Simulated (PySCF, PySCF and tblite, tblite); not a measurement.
# C5H11B2P: a path driven as pyramidal inversion, and NMR exchange

How fast is pyramidal inversion in C5H11B2P (`BPB(CC)CC#C`), and when do the exchanging lines merge?

Programs: PySCF 2.14.0 with density-fitted response routines of our own, and tblite 0.8.0. All values are computed, except where a source is named. Atoms count from 0 throughout.

## 1. The starting structure

19 atoms, charge 0, multiplicity 1; geometry from: force field or distance geometry start.

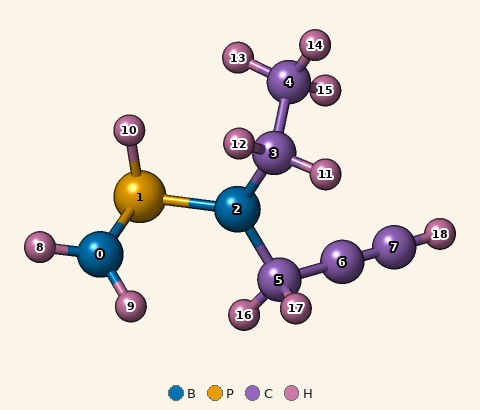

The starting geometry (boron blue, phosphorus amber, carbon purple, hydrogen pink), atoms numbered.

## 2. GFN2-xTB relaxation, start minimum

What the job is given:

```
{"job": {"xc": "GFN2-xTB", "basis": "xTB", "kind": "relax"}, "charge": 0, "multiplicity": 1}
B      3.041300    -0.537900    -0.779800
P      1.364800    -0.747700    -1.745300
B      0.303500     0.100100    -0.366600
C     -0.403000    -0.763200     0.766500
C     -1.564300    -1.591900     0.228200
C      0.219300     1.694000    -0.317100
C     -1.160400     2.144400    -0.483400
C     -2.295200     2.513700    -0.610500
H      3.952500    -1.233400    -1.050200
H      3.234900     0.458000    -0.170000
H      1.158700    -2.101300    -1.236900
H     -0.789200    -0.100400     1.572600
H      0.348900    -1.445800     1.236100
H     -1.204600    -2.306000    -0.554300
H     -2.035000    -2.160200     1.046400
H     -2.335900    -0.921100    -0.209900
H      0.844800     2.131700    -1.123200
H      0.612000     2.042200     0.662800
H     -3.303000     2.834000    -0.727300
```

Command:

```
> OMP_NUM_THREADS=1 python ens_run.py task.json out
```

This one command runs the whole study; its stages follow in the order run.

What it wrote:

```text
step      E/eV     max force
  0    -576.35297    2.164
  1    -576.49012    1.609
  2    -576.57738    3.145
  3    -576.57857    3.409
  4    -576.64700    0.656
  5    -576.65921    0.324
  6    -576.67601    0.589
  7    -576.68789    0.505
  8    -576.70105    0.346
  9    -576.71159    0.314
 10    -576.72152    0.329
 11    -576.73193    0.370
 12    -576.74387    0.378
 13    -576.75507    0.290
 14    -576.76337    0.178
 15    -576.76922    0.180
 16    -576.77564    0.213
 17    -576.78242    0.198
 18    -576.78748    0.186
 19    -576.79113    0.156
 20    -576.79427    0.160
 21    -576.79700    0.141
 22    -576.79950    0.109
 23    -576.80167    0.100
 24    -576.80358    0.110
 25    -576.80568    0.113
 26    -576.80860    0.146
 27    -576.81257    0.163
 28    -576.81686    0.131
 29    -576.82055    0.149
 30    -576.82400    0.160
 31    -576.82830    0.180
 32    -576.83380    0.190
 33    -576.83978    0.161
 34    -576.84478    0.152
 35    -576.84808    0.227
 36    -576.85114    0.217
 37    -576.85487    0.141
 38    -576.85874    0.074
 39    -576.85978    0.082
 40    -576.86174    0.094
 41    -576.86349    0.097
 42    -576.86592    0.119
 43    -576.86805    0.102
 44    -576.86987    0.102
 45    -576.87170    0.114
 46    -576.87400    0.119
 47    -576.87702    0.180
 48    -576.88051    0.187
 49    -576.88417    0.148
 50    -576.88735    0.109
 51    -576.89051    0.096
 52    -576.89300    0.094
 53    -576.89532    0.134
 54    -576.89720    0.099
 55    -576.90017    0.109
 56    -576.90293    0.112
 57    -576.90602    0.108
 58    -576.90831    0.111
 59    -576.91013    0.103
 60    -576.91179    0.094
 61    -576.91398    0.110
 62    -576.91640    0.131
 63    -576.91851    0.120
 64    -576.91980    0.094
 65    -576.92069    0.085
 66    -576.92169    0.074
 67    -576.92284    0.084
 68    -576.92320    0.123
 69    -576.92351    0.144
 70    -576.92389    0.049
 71    -576.92448    0.101
 72    -576.92506    0.123
 73    -576.92570    0.106
 74    -576.92608    0.046
 75    -576.92631    0.042
 76    -576.92652    0.046
 77    -576.92670    0.037
 78    -576.92687    0.023
 79    -576.92698    0.017
 80    -576.92704    0.017
 81    -576.92709    0.017
 82    -576.92714    0.016
 83    -576.92719    0.015
 84    -576.92724    0.015
 85    -576.92729    0.016
 86    -576.92736    0.018
 87    -576.92745    0.021
 88    -576.92755    0.023
 89    -576.92764    0.023
 90    -576.92772    0.019
 91    -576.92779    0.022
 92    -576.92786    0.021
 93    -576.92794    0.016
 94    -576.92800    0.014
 95    -576.92803    0.012
 96    -576.92806    0.010
 97    -576.92808    0.009
 98    -576.92810    0.010
 99    -576.92812    0.010
100    -576.92815    0.010
101    -576.92817    0.009
102    -576.92819    0.008
103    -576.92820    0.009
104    -576.92822    0.011
105    -576.92823    0.008
106    -576.92825    0.008
107    -576.92826    0.011
108    -576.92828    0.014
109    -576.92831    0.014
110    -576.92834    0.011
111    -576.92837    0.011
112    -576.92840    0.013
113    -576.92844    0.020
114    -576.92850    0.026
115    -576.92858    0.027
116    -576.92868    0.029
117    -576.92879    0.035
118    -576.92893    0.042
119    -576.92912    0.042
120    -576.92938    0.043
121    -576.92966    0.049
122    -576.92988    0.042
123    -576.93004    0.042
124    -576.93015    0.037
125    -576.93023    0.022
126    -576.93031    0.019
127    -576.93038    0.018
128    -576.93043    0.016
129    -576.93048    0.016
130    -576.93053    0.015
131    -576.93058    0.017
132    -576.93063    0.022
133    -576.93065    0.049
134    -576.93070    0.018
135    -576.93075    0.039
136    -576.93082    0.040
137    -576.93086    0.019
138    -576.93088    0.011
139    -576.93090    0.017
140    -576.93091    0.016
141    -576.93093    0.013
142    -576.93095    0.012
143    -576.93096    0.016
144    -576.93098    0.017
145    -576.93100    0.014
146    -576.93103    0.017
147    -576.93108    0.024
148    -576.93114    0.033
149    -576.93122    0.030
150    -576.93131    0.024
151    -576.93140    0.028
152    -576.93150    0.037
153    -576.93161    0.046
154    -576.93174    0.040
155    -576.93188    0.039
156    -576.93201    0.028
157    -576.93212    0.031
158    -576.93222    0.018
159    -576.93228    0.015
160    -576.93232    0.023
161    -576.93237    0.026
162    -576.93241    0.023
163    -576.93245    0.014
164    -576.93248    0.015
165    -576.93250    0.012
166    -576.93252    0.009
167    -576.93253    0.011
168    -576.93254    0.007
169    -576.93255    0.008
170    -576.93255    0.009
171    -576.93256    0.008
172    -576.93257    0.007
173    -576.93258    0.009
174    -576.93260    0.018
175    -576.93262    0.026
176    -576.93265    0.025
177    -576.93267    0.017
178    -576.93269    0.009
179    -576.93271    0.010
180    -576.93274    0.019
181    -576.93277    0.020
182    -576.93281    0.015
183    -576.93284    0.015
184    -576.93286    0.021
185    -576.93289    0.024
186    -576.93292    0.021
187    -576.93294    0.011
188    -576.93296    0.009
189    -576.93298    0.015
190    -576.93300    0.015
191    -576.93301    0.013
192    -576.93303    0.009
193    -576.93304    0.007
194    -576.93305    0.010
195    -576.93307    0.009
196    -576.93309    0.032
197    -576.93311    0.015
198    -576.93314    0.011
199    -576.93319    0.012
200    -576.93322    0.017
201    -576.93329    0.021
202    -576.93334    0.027
203    -576.93336    0.027
204    -576.93341    0.010
205    -576.93343    0.011
206    -576.93347    0.014
207    -576.93350    0.013
208    -576.93353    0.011
209    -576.93354    0.007
210    -576.93356    0.008
211    -576.93357    0.009
212    -576.93358    0.007
213    -576.93359    0.007
214    -576.93360    0.007
215    -576.93361    0.009
216    -576.93362    0.009
217    -576.93363    0.008
218    -576.93364    0.009
219    -576.93364    0.008
220    -576.93365    0.006
221    -576.93366    0.008
222    -576.93367    0.008
223    -576.93368    0.008
224    -576.93368    0.005
225    -576.93369    0.004
226    -576.93369    0.005
227    -576.93369    0.006
228    -576.93369    0.006
229    -576.93370    0.002
```

The energy fell by 0.581 eV, and the atoms moved 0.67 Å (root mean square).

## 3. Relaxed scan, inversion

What the job is given:

```
{"job": {"xc": "GFN2-xTB", "basis": "xTB", "coordinate": [["t", [10, 0, 2, 1], 0.3333333333333333], ["t", [0, 2, 10, 1], 0.3333333333333333], ["t", [2, 10, 0, 1], 0.3333333333333333]], "kind": "drive"}, "charge": 0, "multiplicity": 1}
B      3.344663    -0.253660    -1.141795
P      1.761765    -1.029641    -0.782225
B      0.371991    -0.090208    -0.046374
C     -0.710109    -0.822766     0.853654
C     -1.818359    -1.412599    -0.034408
C      0.235002     1.454255    -0.413926
C     -1.106990     1.984830    -0.297780
C     -2.222513     2.408420    -0.203333
H      4.331268    -0.879525    -1.111482
H      3.359481     0.868673    -1.474858
H      1.892046    -2.249741    -0.157771
H     -1.180469    -0.135210     1.559935
H     -0.277419    -1.640600     1.437353
H     -1.399317    -2.121628    -0.746075
H     -2.560355    -1.928356     0.571444
H     -2.314451    -0.619664    -0.588602
H      0.602110     1.659844    -1.425544
H      0.879129     2.030070     0.262731
H     -3.197277     2.786756    -0.123090
```

What it wrote:

```text
point  coordinate     E/eV
  0    -19.100     -576.93033
  1    -12.800     -576.92497
  2     -6.400     -576.92493
  3     -0.100     -576.92244
  4      6.300     -576.92098
  5     12.700     -576.92182
  6     19.000     -576.92489
  7     25.300     -576.92951
```

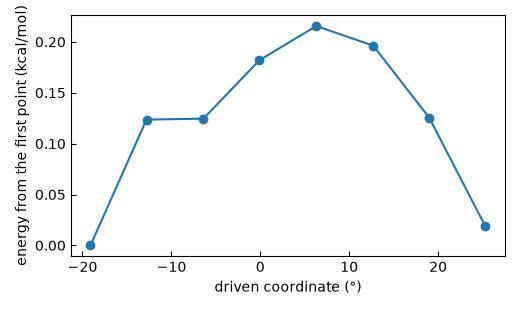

Energy along the scan.

## 4. Nudged elastic band, leg 1

The job, as its differences from that of step 3:

```diff
@@ -1,2 +1,2 @@
-{"job": {"xc": "GFN2-xTB", "basis": "xTB", "coordinate": [["t", [10, 0, 2, 1], 0.3333333333333333], ["t", [0, 2, 10, 1], 0.3333333333333333], ["t", [2, 10, 0, 1], 0.3333333333333333]], "kind": "drive"}, "charge": 0, "multiplicity": 1}
+{"job": {"xc": "GFN2-xTB", "basis": "xTB", "kind": "neb"}, "charge": 0, "multiplicity": 1}
 B      3.344663    -0.253660    -1.141795
```

What it wrote:

```text
image   E - E0 / eV
  0       0.0000
  1       0.0108
  2       0.0144
  3       0.0075
  4       0.0032
  5       0.0018
  6       0.0001
```

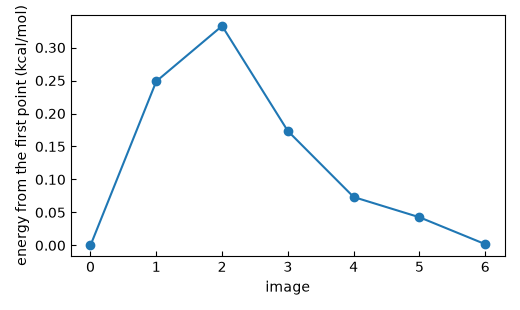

Energy along the band.

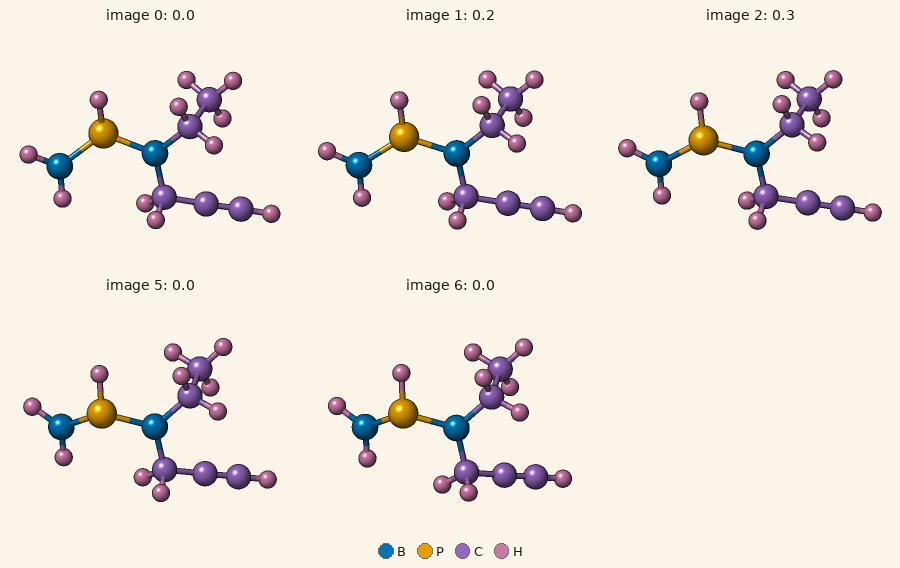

Images along the band, with energies in kcal/mol.

## 5. Saddle search, leg 1

What the job is given:

```
{"job": {"xc": "GFN2-xTB", "basis": "xTB", "kind": "saddle"}, "charge": 0, "multiplicity": 1}
B      3.353950    -0.297633    -1.059747
P      2.005087    -0.862339    -0.030118
B      0.402048    -0.061230     0.300973
C     -0.756644    -0.840216     1.057508
C     -1.809834    -1.397369     0.086952
C      0.222268     1.458307    -0.147579
C     -1.124754     1.979665    -0.053979
C     -2.241331     2.406896     0.014299
H      4.246013    -1.007502    -1.314148
H      3.346475     0.812227    -1.431214
H      1.991101    -2.202299     0.268750
H     -1.277869    -0.176336     1.751707
H     -0.363837    -1.677275     1.641734
H     -1.354341    -2.089054    -0.618388
H     -2.586427    -1.929625     0.632419
H     -2.274129    -0.590723    -0.474759
H      0.573089     1.603655    -1.175436
H      0.867327     2.086802     0.479070
H     -3.218194     2.784047     0.071954
```

What it wrote:

```text
step      E/eV     max force
  0    -576.91927   0.0520
  1    -576.92351   0.1120
  2    -576.92126   0.0345
  3    -576.92371   0.0382
  4    -576.92409   0.0488
  5    -576.92429   0.0371
  6    -576.92470   0.0320
  7    -576.92450   0.1300
  8    -576.92491   0.0127
  9    -576.92508   0.0370
 10    -576.92501   0.0049
 11    -576.92512   0.0063
 12    -576.92522   0.0136
 13    -576.92531   0.0126
 14    -576.92539   0.0234
 15    -576.92545   0.0202
 16    -576.92549   0.0063
 17    -576.92550   0.0045
 18    -576.92550   0.0010
lowest wavenumbers (cm-1): -41.5 21.2 53.1 92.9 130.0 154.5
```

Point group C1; 1 imaginary mode, 42i cm⁻¹, carried by B0, P1, H8. Steps downhill from it reached both ends.

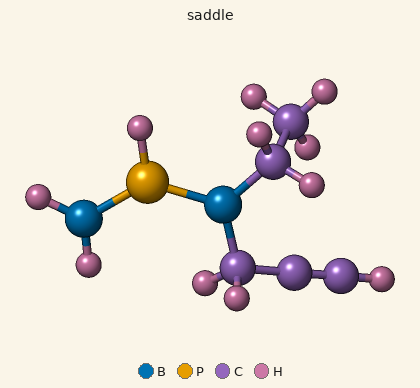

The saddle point.

## 6. Shieldings, start: PBE0/pcSseg-1 in benzene

What the job is given:

```
{"job": {"kind": "nmr", "xc": "PBE0", "basis": "pcSseg-1", "solvent": "benzene", "pop": false}, "charge": 0, "multiplicity": 1}
B      3.344663    -0.253660    -1.141795
P      1.761765    -1.029641    -0.782225
B      0.371991    -0.090208    -0.046374
C     -0.710109    -0.822766     0.853654
C     -1.818359    -1.412599    -0.034408
C      0.235002     1.454255    -0.413926
C     -1.106990     1.984830    -0.297780
C     -2.222513     2.408420    -0.203333
H      4.331268    -0.879525    -1.111482
H      3.359481     0.868673    -1.474858
H      1.892046    -2.249741    -0.157771
H     -1.180469    -0.135210     1.559935
H     -0.277419    -1.640600     1.437353
H     -1.399317    -2.121628    -0.746075
H     -2.560355    -1.928356     0.571444
H     -2.314451    -0.619664    -0.588602
H      0.602110     1.659844    -1.425544
H      0.879129     2.030070     0.262731
H     -3.197277     2.786756    -0.123090
```

What it wrote:

```text
coarse grid: 16048 points
cycle   1  E = -587.5327537808  dE =  7.794e-01  |g| = 4.593e-01  |ddm| = 4.001e+00
cycle   2  E = -587.5388664827  dE = -6.113e-03  |g| = 4.443e-01  |ddm| = 1.007e+00
cycle   3  E = -587.5918978805  dE = -5.303e-02  |g| = 5.112e-02  |ddm| = 4.557e-01
cycle   4  E = -587.5924918529  dE = -5.940e-04  |g| = 1.956e-02  |ddm| = 7.034e-02
cycle   5  E = -587.5925847571  dE = -9.290e-05  |g| = 7.063e-03  |ddm| = 2.481e-02
cycle   6  E = -587.5925942843  dE = -9.527e-06  |g| = 3.657e-03  |ddm| = 7.825e-03
cycle   7  E = -587.5925974631  dE = -3.179e-06  |g| = 6.036e-04  |ddm| = 2.712e-03
final grid: 149480 points
cycle   8  E = -587.6378811880  dE = -5.186e-05  |g| = 8.253e-03  |ddm| = 5.166e-02
cycle   9  E = -587.6378767403  dE =  4.448e-06  |g| = 9.272e-03  |ddm| = 1.583e-02
cycle  10  E = -587.6378995485  dE = -2.281e-05  |g| = 8.426e-04  |ddm| = 8.585e-03
cycle  11  E = -587.6378996802  dE = -1.317e-07  |g| = 4.508e-04  |ddm| = 9.481e-04
cycle  12  E = -587.6378997287  dE = -4.849e-08  |g| = 1.062e-04  |ddm| = 3.659e-04
cycle  13  E = -587.6378997316  dE = -2.913e-09  |g| = 2.147e-05  |ddm| = 1.149e-04
cycle  14  E = -587.6378997317  dE = -1.237e-10  |g| = 6.501e-06  |ddm| = 3.233e-05
converged SCF energy = -587.6378997317

GIAO shielding tensors (ppm)
atom      isotropic    diamagn.    paramagn.     s11        s22        s33       span
  0 B       34.323     196.381    -162.058    -53.177      7.574    148.571    201.749
  1 P      341.514     972.401    -630.887    147.104    409.218    468.222    321.118
  2 B       21.349     191.780    -170.432    -33.692    -23.004    120.742    154.434
  3 C      162.981     251.585     -88.604    146.447    168.434    174.062     27.615
  4 C      174.694     248.509     -73.816    165.214    173.228    185.638     20.424
  5 C      170.099     253.619     -83.520    154.705    169.974    185.618     30.913
  6 C       98.719     261.699    -162.980     -2.441      6.242    292.357    294.798
  7 C      112.912     257.736    -144.824     39.185     41.954    257.597    218.412
  8 H       24.043      28.530      -4.487     17.311     26.904     27.914     10.603
  9 H       24.158      29.650      -5.491     16.654     26.696     29.124     12.471
 10 H       26.666      31.944      -5.278     22.185     26.301     31.511      9.327
 11 H       29.588      32.955      -3.367     26.126     28.479     34.158      8.032
 12 H       30.053      32.478      -2.425     26.308     28.312     35.539      9.231
 13 H       30.902      30.792       0.110     25.998     29.945     36.763     10.765
 14 H       30.190      28.958       1.232     26.053     26.940     37.577     11.524
 15 H       30.252      31.533      -1.282     24.606     30.596     35.554     10.948
 16 H       28.410      29.485      -1.074     22.686     28.893     33.652     10.966
 17 H       29.188      28.636       0.552     23.126     29.088     35.352     12.226
 18 H       30.182      34.491      -4.309     24.419     25.304     40.823     16.404
```

Wall time 51 s (1 thread of Arm Neoverse N1, shared host); peak memory 1.1 GiB.

In short: HOMO -7.39 eV, LUMO -1.92 eV; dipole 1.14 D.

## 7. Shieldings, saddle of leg 1: PBE0/pcSseg-1 in benzene

What the job is given:

```
{"job": {"kind": "nmr", "xc": "PBE0", "basis": "pcSseg-1", "solvent": "benzene", "pop": false}, "charge": 0, "multiplicity": 1}
B      3.248742    -0.328165    -1.201002
P      1.874514    -0.909631    -0.216809
B      0.391802    -0.028730     0.362101
C     -0.761124    -0.804768     1.131493
C     -1.732858    -1.442274     0.125053
C      0.272671     1.531308     0.052851
C     -1.088194     2.007622    -0.079725
C     -2.218403     2.384421    -0.195451
H      4.120040    -1.052074    -1.489049
H      3.258722     0.790527    -1.547139
H      1.896282    -2.231670     0.157520
H     -1.339288    -0.139284     1.775955
H     -0.363499    -1.603030     1.764878
H     -1.204798    -2.132227    -0.531391
H     -2.517118    -1.990827     0.642541
H     -2.195523    -0.671670    -0.486867
H      0.826933     1.813515    -0.848739
H      0.736332     2.082533     0.880985
H     -3.205233     2.724425    -0.297205
```

What it wrote:

```text
coarse grid: 16048 points
cycle   1  E = -587.5323680947  dE =  7.936e-01  |g| = 4.607e-01  |ddm| = 3.992e+00
cycle   2  E = -587.5381293310  dE = -5.761e-03  |g| = 4.478e-01  |ddm| = 9.831e-01
cycle   3  E = -587.5919731775  dE = -5.384e-02  |g| = 5.162e-02  |ddm| = 4.505e-01
cycle   4  E = -587.5925777766  dE = -6.046e-04  |g| = 2.006e-02  |ddm| = 6.940e-02
cycle   5  E = -587.5926675047  dE = -8.973e-05  |g| = 9.194e-03  |ddm| = 2.469e-02
cycle   6  E = -587.5926856199  dE = -1.812e-05  |g| = 3.501e-03  |ddm| = 8.853e-03
cycle   7  E = -587.5926885832  dE = -2.963e-06  |g| = 5.061e-04  |ddm| = 2.668e-03
final grid: 149480 points
cycle   8  E = -587.6381471762  dE = -4.863e-05  |g| = 8.368e-03  |ddm| = 5.536e-02
cycle   9  E = -587.6381423373  dE =  4.839e-06  |g| = 9.485e-03  |ddm| = 1.613e-02
cycle  10  E = -587.6381659627  dE = -2.363e-05  |g| = 1.026e-03  |ddm| = 8.639e-03
cycle  11  E = -587.6381661795  dE = -2.168e-07  |g| = 4.484e-04  |ddm| = 1.037e-03
cycle  12  E = -587.6381662282  dE = -4.871e-08  |g| = 9.841e-05  |ddm| = 3.705e-04
cycle  13  E = -587.6381662307  dE = -2.497e-09  |g| = 2.304e-05  |ddm| = 1.126e-04
cycle  14  E = -587.6381662308  dE = -1.452e-10  |g| = 6.471e-06  |ddm| = 3.226e-05
converged SCF energy = -587.6381662308

GIAO shielding tensors (ppm)
atom      isotropic    diamagn.    paramagn.     s11        s22        s33       span
  0 B       41.454     196.188    -154.734    -39.403     13.362    150.404    189.807
  1 P      333.969     972.731    -638.761    135.094    404.874    461.940    326.846
  2 B       24.975     190.535    -165.560    -29.827    -17.986    122.740    152.567
  3 C      164.033     251.590     -87.557    147.024    167.951    177.124     30.100
  4 C      173.772     248.683     -74.910    163.192    172.570    185.555     22.364
  5 C      170.760     252.993     -82.233    154.533    171.059    186.688     32.155
  6 C       98.997     263.091    -164.094     -1.789      6.727    292.053    293.842
  7 C      113.359     257.657    -144.298     38.845     42.143    259.090    220.245
  8 H       24.401      28.560      -4.159     18.443     26.913     27.845      9.402
  9 H       24.441      29.924      -5.482     17.723     26.598     29.004     11.281
 10 H       26.395      32.018      -5.623     22.000     25.811     31.373      9.373
 11 H       29.612      32.316      -2.704     26.173     28.369     34.295      8.122
 12 H       30.050      31.876      -1.825     26.372     28.183     35.596      9.224
 13 H       30.897      31.388      -0.491     25.983     30.067     36.640     10.657
 14 H       30.186      28.950       1.236     26.047     26.946     37.564     11.517
 15 H       30.284      31.999      -1.714     24.732     30.550     35.570     10.838
 16 H       28.373      30.159      -1.786     22.362     28.816     33.941     11.578
 17 H       29.289      27.530       1.759     23.580     28.717     35.569     11.989
 18 H       30.234      34.537      -4.302     24.448     25.306     40.950     16.502
```

Wall time 50 s (1 thread of Arm Neoverse N1, shared host); peak memory 1.1 GiB.

This run: HOMO -7.32 eV, LUMO -2.07 eV; dipole 1.25 D.

[end of part 1 of 2]
